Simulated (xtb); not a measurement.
# TiP3H9Cl3 (mer-TiCl3(PH3)3): GFN2-xTB

We compute a structure relaxation of TiP3H9Cl3 (mer-TiCl3(PH3)3). 

The calculation is run with xtb 6.7.1.

6 further runs of the same task are left out: 6 set aside as unsound or not needed.

## (1) The molecule

TiP3H9Cl3: 16 atoms, total charge 0, spin state doublet. SMILES: `[PH3]->[Ti](<-[PH3])(<-[PH3])([Cl])([Cl])[Cl]`. All atoms were displaced at random from a relaxed shape. The run starts from this shape.

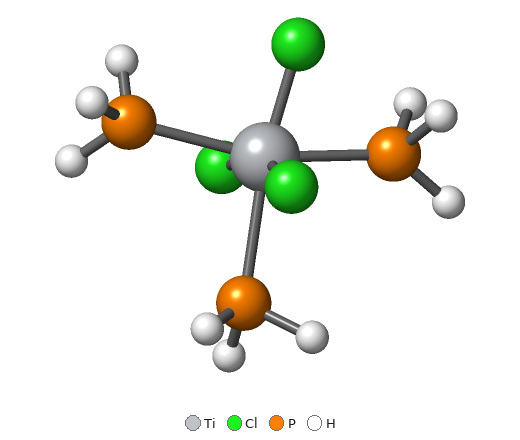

The structure, seen from a chosen angle (titanium light grey, chlorine green, phosphorus orange, hydrogen white).

## (2) A structure relaxation at GFN2-xTB

Input file struc.xyz:

```xyz
16
start
Ti     0.352030     0.027520     0.235590
Cl    -1.045380    -0.175200     1.888100
Cl     1.110590     0.313530    -1.842360
Cl     2.165810     0.024740     1.340300
P     -2.098580    -0.274540    -0.787820
H     -3.075160     0.404990    -0.359230
H     -2.673730    -1.518130    -0.291380
H     -2.563160    -0.432820    -1.950070
P      0.390210     2.571530     0.028270
H      1.668570     2.856240    -0.137760
H      0.071020     3.498170     0.887000
H     -0.095360     3.251650    -1.052510
P      1.080740    -2.274920     0.374160
H      2.495970    -2.543940    -0.162960
H      0.721220    -3.539420    -0.117190
H      1.366920    -2.728800     1.670950
```

Started as:

```console
$ xtb struc.xyz --gfn 2 --opt normal --chrg 0 -u 1 > out.txt
```

Output:

```text
* xtb version 6.7.1
[...]
          :  # basis functions                  79          :
[...]
          :  # electrons                        49          :
[...]
          :  Hamiltonian                  GFN2-xTB          :
[...]
          :  net charge                          0          :
          :  unpaired electrons                  1          :
[...]
   *** convergence criteria satisfied after 14 iterations ***
[...]
   *** GEOMETRY OPTIMIZATION CONVERGED AFTER 11 ITERATIONS ***
[...]
   *** convergence criteria satisfied after 3 iterations ***
[...]
         ::                     SUMMARY                     ::
         :::::::::::::::::::::::::::::::::::::::::::::::::::::
         :: total energy             -27.620155288144 Eh    ::
         :: gradient norm              0.000671965884 Eh/a0 ::
         :: HOMO-LUMO gap              0.197698243090 eV    ::
         ::.................................................::
         :: SCC energy               -27.730688783273 Eh    ::
         :: -> isotropic ES            0.060262458158 Eh    ::
         :: -> anisotropic ES         -0.002958247914 Eh    ::
         :: -> anisotropic XC          0.005297090196 Eh    ::
         :: -> dispersion             -0.019565067955 Eh    ::
         :: repulsion energy           0.110533495128 Eh    ::
         :: add. restraining           0.000000000000 Eh    ::
         :: total charge               0.000000000000 e     ::
         :::::::::::::::::::::::::::::::::::::::::::::::::::::
[...]
        25        0.9786           -0.3155142              -8.5856 (HOMO)
        26        0.0214           -0.3082490              -8.3879 (LUMO)
[...]
     #   Z          covCN         q      C6AA      α(0)
     1  22 Ti       4.867     0.488    94.938    15.819
     2  17 Cl       1.120    -0.384   111.674    16.167
     3  17 Cl       0.924    -0.403   112.277    16.211
     4  17 Cl       1.053    -0.372   111.223    16.135
     5  15 P        4.159    -0.050   162.451    22.895
     6   1 H        0.977     0.079     1.981     2.199
     7   1 H        0.977     0.078     1.995     2.207
     8   1 H        0.977     0.056     2.242     2.340
     9  15 P        3.970     0.033   158.770    22.635
    10   1 H        0.977     0.090     1.873     2.138
    11   1 H        0.977     0.066     2.129     2.280
    12   1 H        0.977     0.071     2.067     2.247
    13  15 P        4.085     0.024   159.178    22.664
    14   1 H        0.977     0.089     1.884     2.145
[...]
     #   Z sym  total        # sym  WBO       # sym  WBO       # sym  WBO
 ---------------------------------------------------------------------------
     1  22 Ti   4.215 --     4 Cl   0.793     3 Cl   0.771     2 Cl   0.743
                             9 P    0.607    13 P    0.568     5 P    0.537
     2  17 Cl   1.116 --     1 Ti   0.743     5 P    0.232
     3  17 Cl   1.081 --     1 Ti   0.771     9 P    0.149
     4  17 Cl   1.122 --     1 Ti   0.793    13 P    0.198
     5  15 P    3.731 --     6 H    0.949     8 H    0.948     7 H    0.948
                             1 Ti   0.537     2 Cl   0.232
     6   1 H    0.992 --     5 P    0.949
     7   1 H    0.992 --     5 P    0.948
     8   1 H    0.994 --     5 P    0.948
     9  15 P    3.719 --    12 H    0.948    11 H    0.946    10 H    0.939
                             1 Ti   0.607     3 Cl   0.149
    10   1 H    0.990 --     9 P    0.939
[...]
molecular dipole:
                 x           y           z       tot (Debye)
 q only:       -1.175      -0.130      -0.788
   full:       -1.033      -0.142      -0.637       3.105
molecular quadrupole (traceless):
[...]
          | TOTAL ENERGY              -27.620155288144 Eh   |
          | GRADIENT NORM               0.000671965884 Eh/α |
          | HOMO-LUMO GAP               0.197698243090 eV   |
           -------------------------------------------------
[...]
```

Standard error:

```text
normal termination of xtb
```

Wall time 0.45 s (1 thread of Intel Xeon at 2.70GHz, shared host).

Steps, from the record of the run:

```
step  energy from the first frame kept (eV)
   0                                 0.0000
   1                                -0.8503
   2                                -0.9905
   3                                -1.0105
   4                                -1.0141
   5                                -1.0150
   6                                -1.0153
   7                                -1.0155
   8                                -1.0157
   9                                -1.0158
  10                                -1.0159
```

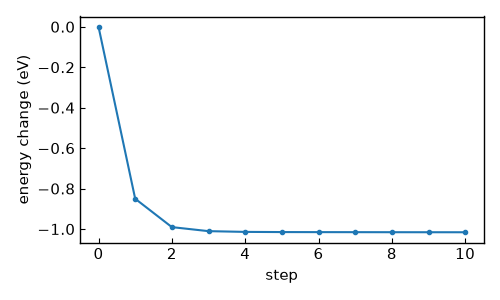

Energy along the run.

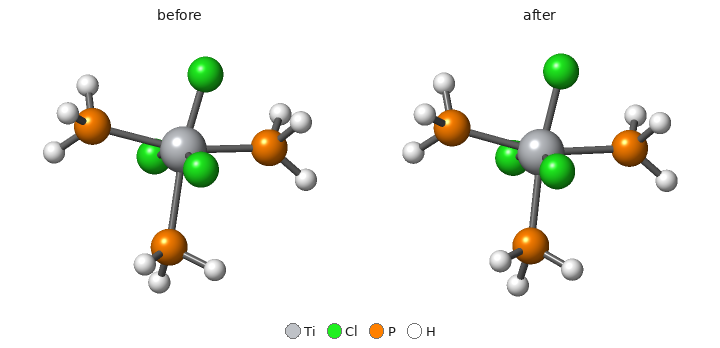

Before and after, at one scale.

After the run. Bond lengths: Ti1–Cl2 2.245 Å, Ti1–Cl3 2.231 Å, Ti1–Cl4 2.257 Å, Ti1–P5 2.555 Å, Ti1–P9 2.507 Å, Ti1–P13 2.514 Å, P5–H6 1.387 Å, P5–H7 1.388 Å, P5–H8 1.399 Å, P9–H10 1.389 Å, P9–H11 1.393 Å, P9–H12 1.388 Å, P13–H14 1.384 Å, P13–H15 1.399 Å, P13–H16 1.384 Å. Some angles: Cl2–Ti1–Cl3 161.2°, Cl2–Ti1–Cl4 98.1°, Cl2–Ti1–P5 72.1°, Cl2–Ti1–P9 97.5°, Cl2–Ti1–P13 95.9°, Cl3–Ti1–Cl4 100.3°, Cl3–Ti1–P5 89.9°, Cl3–Ti1–P9 79.2°, Cl3–Ti1–P13 92.6°, Cl4–Ti1–P5 168.6°.

## (3) Summary of results

At GFN2-xTB:

| quantity | value |
| --- | --- |
| total energy at the end | -27.62016 Eh |
| dipole moment | 3.10 D |
| HOMO energy (partly filled) | -8.59 eV |
| LUMO energy | -8.39 eV |
| dispersion energy | -51.37 kJ/mol |
| mean polarisability (D4 model) | 152.6 bohr³ |

In words: At the final geometry: Bond lengths: Ti1–Cl2 2.245 Å, Ti1–Cl3 2.231 Å, Ti1–Cl4 2.257 Å, Ti1–P5 2.555 Å, Ti1–P9 2.507 Å, Ti1–P13 2.514 Å, P5–H6 1.387 Å, P5–H7 1.388 Å, P5–H8 1.399 Å, P9–H10 1.389 Å, P9–H11 1.393 Å, P9–H12 1.388 Å, P13–H14 1.384 Å, P13–H15 1.399 Å, P13–H16 1.384 Å. Some angles: Cl2–Ti1–Cl3 161.2°, Cl2–Ti1–Cl4 98.1°, Cl2–Ti1–P5 72.1°, Cl2–Ti1–P9 97.5°, Cl2–Ti1–P13 95.9°, Cl3–Ti1–Cl4 100.3°, Cl3–Ti1–P5 89.9°, Cl3–Ti1–P9 79.2°, Cl3–Ti1–P13 92.6°, Cl4–Ti1–P5 168.6°. The optimisation took 11 steps and changed the energy by -1.016 eV. Mulliken charges run from -0.40 on Cl3 to +0.49 on Ti1.
